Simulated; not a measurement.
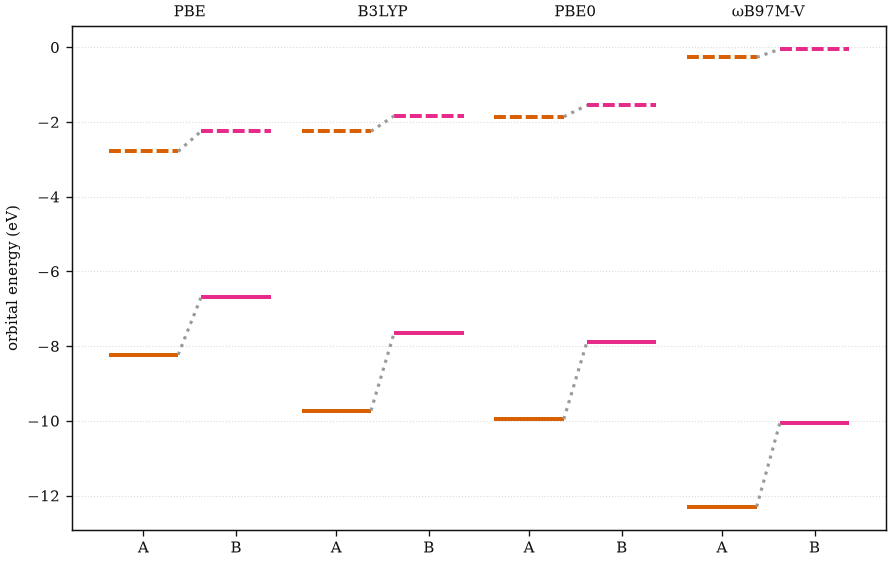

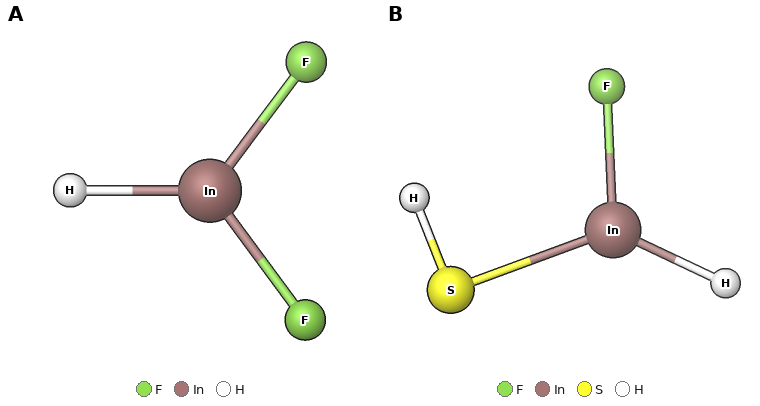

One change: A, InHF₂ (SMILES [F][InH][F]), becomes B, InH₂SF (SMILES [F][InH][SH]). F on In is replaced by SH. HOMO (solid) and LUMO (dashed) computed in def2-TZVPP at PBE0-D4/def2-TZVP geometries, both minima by their frequencies, gas phase.

What does the change do to HOMO and LUMO?

PBE: the HOMO rises by 1.56 eV, the LUMO rises by 0.54 eV, and the separation goes from 5.44 to 4.43 eV. B3LYP: the HOMO rises by 2.08 eV, the LUMO rises by 0.42 eV, and the separation goes from 7.48 to 5.81 eV. PBE0: the HOMO rises by 2.07 eV, the LUMO rises by 0.31 eV, and the separation goes from 8.10 to 6.33 eV. ωB97M-V: the HOMO rises by 2.23 eV, the LUMO rises by 0.21 eV, and the separation goes from 12.03 to 10.01 eV.

Do the functionals agree on the effect?

They agree on the direction for both levels; the HOMO shift lies between 1.56 and 2.23 eV and the LUMO shift between 0.21 and 0.54 eV, while the separations themselves differ by up to 6.6 eV between functionals.

Caveats: core potentials past krypton; spin-orbit coupling is left out, and with In it can shift these values.
